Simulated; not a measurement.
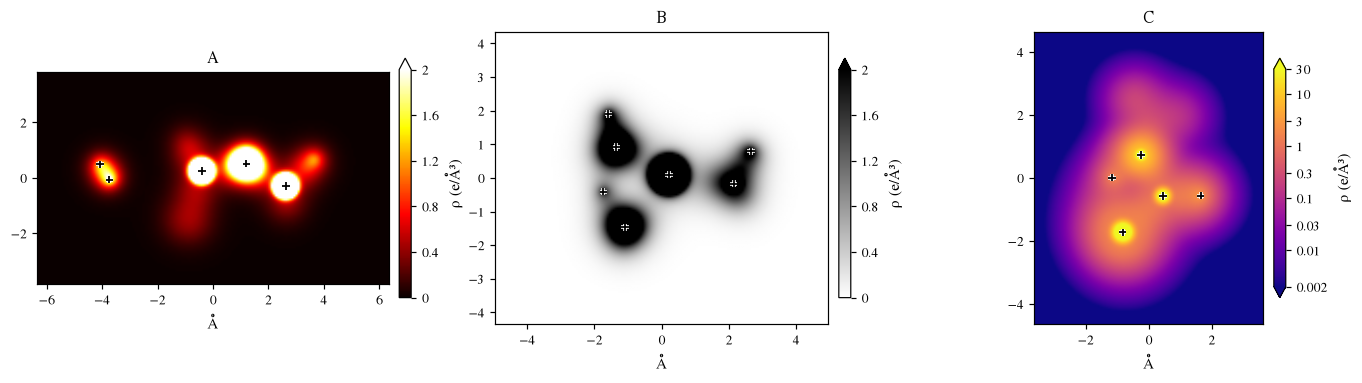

The total electron density of 3 systems, each on a plane through atoms (crosses mark nuclei in the plane).

Level of theory: RKS PBE0-D4/def2-TZVPP.

System 1: CH7GaN2, the plane of atoms N2, Ga1 and C5. A transition-state structure; geometry: PBE0-D4/def2-TZVP.

```
atom    x (Å)    y (Å)    z (Å)
  Ga  -0.4090   0.0880  -0.1776
   N   1.4974  -0.5647  -0.4988
   N  -0.4319  -0.2695  -1.9051
   H   0.8679  -0.5976  -1.5702
   C  -1.0260   0.6480   1.5786
   H   2.2778   0.0784  -0.4654
   H   1.8060  -1.4594  -0.1409
   H  -1.1653  -0.1898  -2.5932
   H  -2.0692   0.9630   1.5459
   H  -0.4183   1.4800   1.9391
   H  -0.9294  -0.1763   2.2877
```

System 2: CH5BOS, the plane of atoms O2, B1 and S4. A transition-state structure; geometry: PBE0-D4/def2-TZVP.

```yaml
atoms:
  - { symbol: B, position_ang: [-1.0571, -0.7282, 0.5040] }
  - { symbol: O, position_ang: [-0.3809, 0.3051, -0.3210] }
  - { symbol: C, position_ang: [1.0272, 0.2842, -0.5844] }
  - { symbol: S, position_ang: [-1.9596, 0.1925, 1.6489] }
  - { symbol: H, position_ang: [-0.8995, 0.9832, 0.4788] }
  - { symbol: H, position_ang: [-0.8422, -1.8683, 0.2429] }
  - { symbol: H, position_ang: [1.2747, -0.6720, -1.0443] }
  - { symbol: H, position_ang: [1.5852, 0.4057, 0.3463] }
  - { symbol: H, position_ang: [1.2520, 1.0977, -1.2712] }
```

System 3: H6OSSi2···H2, the plane of atoms Si1, O3 and Si4. The reactant side of a reaction path; geometry: PBE0-D4/def2-TZVP.

```xyz
12

Si    0.2055    0.4437    0.4774
S     0.8408   -1.5814    0.6978
O    -0.5726    0.7055   -0.9317
Si   -1.5218   -0.0609   -2.0314
H     1.3674    1.3583    0.5117
H    -0.7069    0.6664    1.6227
H     1.9869    0.0817    3.2891
H     2.0051    0.7117    3.6900
H     1.8163   -1.4874   -0.2221
H    -0.7276   -1.0684   -2.7788
H    -2.6596   -0.7359   -1.3555
H    -2.0336    0.9666   -2.9693
```

Match each panel to its system.

Panel A is system 3, H6OSSi2···H2: the plane holds Si, O and H. Si1···H7 (3.35 Å): the density falls to about 0.02 e/Å³ on the way (a non-bonded, intermolecular contact). Panel B is system 1, CH7GaN2: the plane holds Ga, N, H and C. Ga–N (1.76 Å): ρ is about 1 e/Å³ halfway. Panel C is system 2, CH5BOS: the plane holds B, O, S and H. B–O (1.49 Å): ρ is about 1.6 e/Å³ halfway.

Cost: 3 timed runs behind this (PBE0-D4/def2-TZVPP; inputs of 9 to 12 atoms) needed 1.9 to 3 s of wall time each, on 4 threads of Arm Neoverse V1 or Arm Neoverse V2. Launch command: `dft run in.yaml --threads 4 --pin off --events-out ev --progress --plain --max-ram 9574MiB`. The hosts were shared, so the times are rough. The program was a development build.
